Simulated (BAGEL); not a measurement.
# KCl (SMILES [Cl][K]) at CASPT2(8,8)/6-31G(d) (density fitting with qzvpp-jkfit, spherical functions)

What is the vertical singlet–triplet gap of KCl at CASPT2(8,8)/6-31G* (density fitting with qzvpp-jkfit, spherical functions)? 

Program for the calculation: BAGEL 1.2.2.

6 further runs of the same task are left out: 4 that didn't finish, 2 set aside as unsound or not needed. Runs told in other sessions of the task aren't counted.

## 1. The structure to begin with

KCl has 2 atoms, charge 0, and is taken as a singlet. SMILES: `[Cl][K]`. The coordinates come from a PBE0-D4/def2-TZVP relaxation.

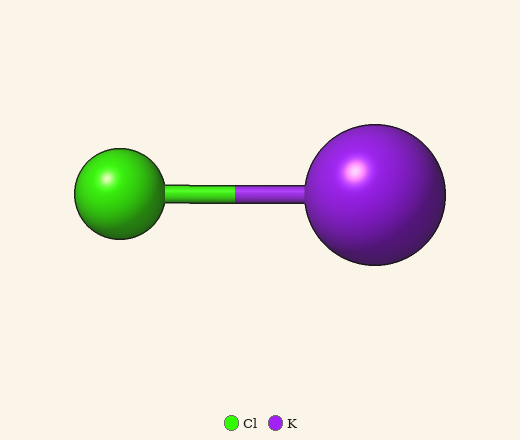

Viewed from a chosen angle; chlorine green, potassium purple.

## 2. The energy at CASPT2(8,8)/6-31G(d) (density fitting with qzvpp-jkfit, spherical functions)

Input file caspt2.json:

```json
{ "bagel": [

{
  "title": "molecule",
  "basis": "6-31gs.json",
  "df_basis": "qzvpp-jkfit",
  "angstrom": "true",
  "geometry": [
    { "atom": "Cl", "xyz": [       1.142550,      -0.405560,       0.575750 ] },
    { "atom": "K", "xyz": [      -1.142550,       0.405560,      -0.575750 ] }
  ]
},

{
  "title": "hf",
  "charge": 0
},

{
  "title": "casscf",
  "nstate": 1,
  "nact": 8,
  "nclosed": 14,
  "charge": 0,
  "maxiter": 200,
  "natocc": "true"
},

{
  "title": "print",
  "file": "orbitals.molden",
  "orbitals": "true"
},

{
  "title": "smith",
  "method": "caspt2",
  "ms": "true",
  "xms": "true",
  "sssr": "true",
  "shift": 0.0,
  "ncore": 10
}

]}
```

The basis set 6-31G* is read from a file made from the Basis Set Exchange's data (not shown).

On the command line:

```
$ BAGEL_NUM_THREADS=1 BAGEL caspt2.json > caspt2.out
```

Output:

```text
* using 1 threads per process

  ===============================================================
  ===============================================================

  *** Geometry ***

  { "atom" : "Cl", "xyz" : [      2.159107,     -0.766397,      1.088010 ] },
  { "atom" : "K", "xyz" : [     -2.159107,      0.766397,     -1.088010 ] },

  Number of auxiliary basis functions:      288

  Since a DF basis is specified, we compute 2- and 3-index integrals:
    o Being stored without compression. Storage requirement is 0.006 GB

  Number of basis functions:       50
  Number of electrons      :       36

    * METHOD: MOLECULE                             0.06

  *** RHF ***

  === Nuclear Repulsion ===
    63.6751665538

      * DIIS with orbital gradients will be used.

[... 6 lines left out ...]
    * SCF iteration converged.
[... 1 line left out ...]
    * Permanent dipole moment:
[... 22 lines left out ...]
    * Second-order optimization converged. *
[... 11 lines left out ...]
     * ci vector, state   0, <S^2> = 0.0000
       2222....     0.9867420072

    * METHOD: CASSCF                               2.39

    * METHOD: PRINT                                0.00

  === SMITH program ===

    * freezing 10 orbitals

    * Approximate memory requirement for SMITH calulation per MPI process:
      o Storage requirement for T-amplitude, lambda, and residual is 0.00 GB
      o Storage requirement for MO integrals is 0.00 GB
    * Calculating and saving rdm4f

    * Zeroth order energy : state  0       -3.9156779892

    * CASPT2 iteration is performed using redundant basis

      ---- iteration ----

        0    -0.20013483     0.00362952      0.07
        1    -0.20047492     0.00043083      0.07
        2    -0.20048198     0.00006398      0.10
        3    -0.20048221     0.00001383      0.10
        4    -0.20048222     0.00000167      0.11
        5    -0.20048222     0.00000033      0.11

      -------------------

    * CASPT2 energy : state  0    -1058.9348055250
        reference weight              0.9401377571

    * METHOD: SMITH                                1.33

  ===============================================================
```

It took 4.2 s on 1 thread of Intel Xeon 6975P-C (Granite Rapids), shared host; peak memory 0.3 GiB.

## 3. The triplet, same level

Input file job.json:

```json
{ "bagel": [

{
  "title": "molecule",
  "basis": "6-31gs.json",
  "df_basis": "qzvpp-jkfit",
  "angstrom": "true",
  "geometry": [
    { "atom": "Cl", "xyz": [    1.142550,   -0.405560,    0.575750 ] },
    { "atom": "K", "xyz": [   -1.142550,    0.405560,   -0.575750 ] }
  ]
},
{
  "title": "hf"
},
{
  "title": "casscf",
  "nstate": 1,
  "nact": 8,
  "nclosed": 14,
  "nspin": 2,
  "maxiter": 200,
  "natocc": "true"
},
{
  "title": "print",
  "file": "orbitals.molden",
  "orbitals": "true"
},
{
  "title": "smith",
  "method": "caspt2",
  "ms": "true",
  "xms": "true",
  "sssr": "true",
  "shift": 0.0,
  "ncore": 10
}

]}
```

The basis set 6-31G* is read from a file made from the Basis Set Exchange's data (not shown).

On the command line:

```
$ BAGEL_NUM_THREADS=1 BAGEL job.json > job.out
```

Output:

```text
* using 1 threads per process

  ===============================================================
  ===============================================================

  *** Geometry ***

  { "atom" : "Cl", "xyz" : [      2.159107,     -0.766397,      1.088010 ] },
  { "atom" : "K", "xyz" : [     -2.159107,      0.766397,     -1.088010 ] },

  Number of auxiliary basis functions:      288

  Since a DF basis is specified, we compute 2- and 3-index integrals:
    o Being stored without compression. Storage requirement is 0.006 GB

  Number of basis functions:       50
  Number of electrons      :       36

    * METHOD: MOLECULE                             0.06

  *** RHF ***

  === Nuclear Repulsion ===
    63.6751665538

      * DIIS with orbital gradients will be used.

[... 6 lines left out ...]
    * SCF iteration converged.
[... 1 line left out ...]
    * Permanent dipole moment:
[... 22 lines left out ...]
    * Second-order optimization converged. *
[... 11 lines left out ...]
     * ci vector, state   0, <S^2> = 2.0000
       222aa...     0.9909602084

    * METHOD: CASSCF                               2.47

    * METHOD: PRINT                                0.00

  === SMITH program ===

    * freezing 10 orbitals

    * Approximate memory requirement for SMITH calulation per MPI process:
      o Storage requirement for T-amplitude, lambda, and residual is 0.00 GB
      o Storage requirement for MO integrals is 0.00 GB
    * Calculating and saving rdm4f

    * Zeroth order energy : state  0       -4.8255122550

    * CASPT2 iteration is performed using redundant basis

      ---- iteration ----

        0    -0.19473019     0.00331909      0.07
        1    -0.19501592     0.00025192      0.08
        2    -0.19501817     0.00002882      0.10
        3    -0.19501842     0.00001670      0.10
        4    -0.19501861     0.00000567      0.10
        5    -0.19501862     0.00000064      0.11

      -------------------

    * CASPT2 energy : state  0    -1058.7790772258
        reference weight              0.9368380310

    * METHOD: SMITH                                1.29

  ===============================================================
```

It took 4.2 s on 1 thread of Intel Xeon 6975P-C (Granite Rapids), shared host; peak memory 0.21 GiB.

## 4. Summary of results

Level: CASPT2(8,8)/6-31G* (density fitting with qzvpp-jkfit, spherical functions), 10 core orbitals frozen.

| quantity | value |
| --- | --- |
| singlet: total energy | -1058.93481 Eh |
| triplet: total energy | -1058.77908 Eh |
| vertical energy of the triplet above the singlet | 4.238 eV |

**Reading.** At this shape the triplet lies 4.24 eV (98 kcal/mol) above the singlet.
